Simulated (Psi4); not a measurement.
# Run report: BH$_{3}$O$_{2}$, excited-state calculation

System: BH$_{3}$O$_{2}$, SMILES OBO.
Method: TDDFT (BHLYP)/cc-pVTZ, RKS (Psi4 1.11).

The geometry comes from this level: PBE0-D4/def2-TZVP.

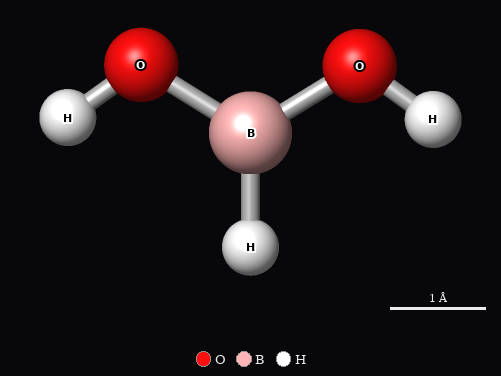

The input geometry (ball-and-stick view, seen on its broad side). Bond lengths as drawn: B–H 1.20 Å, B–O 1.36 Å and H–O 0.96 Å.

## The input (calc.inp)
```python
memory 1600 MB

molecule {
  0 1
  O     -1.176200    -0.524500    -0.251800
  B      0.049500     0.028100    -0.072900
  O      0.580600    -0.053800     1.172500
  H     -1.494700    -0.433500    -1.150600
  H      0.637800     0.565600    -0.976100
  H      1.445200     0.354100     1.232800
  units angstrom
  symmetry c1
}

set {
  basis cc-pVTZ
  reference rks
  puream true
  scf_type cd
  dft_radial_points 99
  dft_spherical_points 590
  cholesky_tolerance 0.001
  save_jk true
}

from psi4.driver.procrouting.response.scf_response import tdscf_excitations
e, wfn = energy("bhhlyp", return_wfn=True)
states = tdscf_excitations(wfn, states=4, tda=False)
```

Hardware: 1 thread of AMD EPYC (Zen 3), 24 GiB of memory available, shared host.

Run as:
```bash
psi4 calc.inp calc.out -n 1
```

## What the program printed
```
Psi4 1.11 release

   => Loading Basis Set <=

    Name: CC-PVTZ
    Role: ORBITAL
    Keyword: BASIS

         ---------------------------------------------------------
                                   SCF
                              RKS Reference
                        1 Threads,   1525 MiB Core
         ---------------------------------------------------------

  ==> Geometry <==

    Molecular point group: c1
    Full point group: C1

    Geometry (in Angstrom), charge = 0, multiplicity = 1:

       Center              X                  Y                   Z               Mass
    ------------   -----------------  -----------------  -----------------  -----------------
         O           -0.993926393156    -0.340883878075    -0.534770583790    15.994914619570
         B            0.231773606844     0.211716121925    -0.355870583790    11.009305360000
         O            0.762873606844     0.129816121925     0.889529416210    15.994914619570
         H           -1.312426393156    -0.249883878075    -1.433570583790     1.007825032230
         H            0.820073606844     0.749216121925    -1.259070583790     1.007825032230
         H            1.627473606844     0.537716121925     0.949829416210     1.007825032230

  Running in c1 symmetry.

  Rotational constants: A =      2.30304  B =      0.33575  C =      0.29303 [cm^-1]
  Rotational constants: A =  69043.34606  B =  10065.47797  C =   8784.78839 [MHz]
  Nuclear repulsion =   66.705244531398947

  Charge       = 0
  Multiplicity = 1
  Electrons    = 24
  Nalpha       = 12
  Nbeta        = 12

  ==> Algorithm <==

  SCF Algorithm Type is CD.
  DIIS enabled.
  MOM disabled.
  Fractional occupation disabled.
  Guess Type is SAD.
  Energy threshold   = 1.00e-06
  Density threshold  = 1.00e-06
  Integral threshold = 1.00e-12

  ==> Primary Basis <==

  Basis Set: CC-PVTZ
    Blend: CC-PVTZ
    Number of shells: 48
    Number of basis functions: 132
    Number of Cartesian functions: 150
    Spherical Harmonics?: true
    Max angular momentum: 3

  ==> DFT Potential <==

   => LibXC <=

    Version 7.1.2

   => Composite Functional: BHANDHLYP <=

    BHandHLYP Hyb-GGA Exchange-Correlation Functional

    Defined through Gaussian implementation.

    Deriv               =              1
    GGA                 =           TRUE
    Meta                =          FALSE

    Exchange Hybrid     =           TRUE
    MP2 Hybrid          =          FALSE

   => Exchange Functionals <=

    0.5000         Becke 88

   => Exact (HF) Exchange <=

    0.5000               HF

   => Correlation Functionals <=

    1.0000   Lee, Yang & Parr

   => LibXC Density Thresholds  <==

    XC_HYB_GGA_XC_BHANDHLYP:  1.00E-15

   => Molecular Quadrature <=

    Radial Scheme          =       TREUTLER
    Pruning Scheme         =           NONE
    Nuclear Scheme         =       TREUTLER

    Blocking Scheme        =         OCTREE
    BS radius alpha        =              1
    Pruning alpha          =              1
    Radial Points          =             99
    Spherical Points       =            590
    Total Points           =         336488
    Total Blocks           =           2461
    Max Points             =            256
    Max Functions          =            132
    Weights Tolerance      =       1.00E-15

  ==> Integral Setup <==

RuntimeError:
Fatal Error: Disk algorithm for CD JK not implemented.

Printing out the relevant lines from the Psithon --> Python processed input file:
    core.set_global_option("DFT_RADIAL_POINTS", 99)
    core.set_global_option("DFT_SPHERICAL_POINTS", 590)
    core.set_global_option("CHOLESKY_TOLERANCE", 0.001)
    core.set_global_option("SAVE_JK", "true")
    from psi4.driver.procrouting.response.scf_response import tdscf_excitations
--> e, wfn = energy("bhhlyp", return_wfn=True)
    states = tdscf_excitations(wfn, states=4, tda=False)

!----------------------------------------------------------------------------------!
!                                                                                  !
! Fatal Error: Disk algorithm for CD JK not implemented.                           !
!                                                                                  !
!----------------------------------------------------------------------------------!

    Psi4 run time: 0:00:00.63
```

## What the run reported

| quantity | value |
| --- | --- |
| outcome | refused by the program |

## What went wrong

The program refused the input: “Fatal Error: Disk algorithm for CD JK not implemented.”

Cost: the Psi4 run behind this (6 atoms in its input) lasted 1.9 s of wall time on one thread of AMD EPYC 7B13 (Zen 3). The machine was shared, so the time is rough.
